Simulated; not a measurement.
```xyz
11

H     0.7444    1.9594   -1.1706
C     0.9543    1.0258   -0.6471
C    -0.3244    0.3849   -0.2030
Si   -0.2257   -1.2623    0.7408
N    -1.4257    0.9626   -0.4714
H     1.6018    1.2278    0.2121
H     1.5108    0.3546   -1.3090
H     0.5559   -1.0967    1.9957
H    -1.6132   -1.6887    1.0608
H     0.4449   -2.2988   -0.0892
H    -2.2234    0.4315   -0.1191
```

The reactant side of a reaction path; geometry: PBE0-D4/def2-TZVP.

Theory: RKS PBE0-D4/def2-TZVPP.

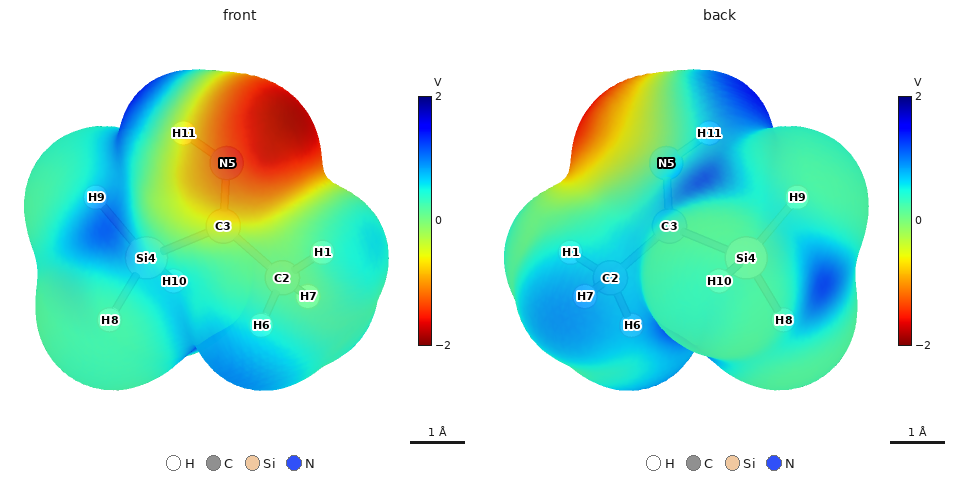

C₂H₇NSi. The electrostatic potential painted on the density surface at 0.002 e/bohr³, seen from the front and from behind; red is negative and blue positive.

Question: Which sites attract a positive test charge, and which a negative one?

Answer: A positive charge is drawn to the negative regions and a negative charge to the positive ones. The most negative region (about −1.8 V) lies over N5, the most positive (about +1.4 V) over Si4 and H11. N5 is a likely acceptor of a hydrogen bond.

Cost: a run of the PBE0-D4/def2-TZVPP calculation behind this (11 atoms in its input) took 2.8 s of wall time on 4 threads of Arm Neoverse V1. Command: `dft run in.yaml --threads 4 --pin off --events-out ev --progress --plain --max-ram 9574MiB`. The host was shared, so the time is rough. The program was a development build.
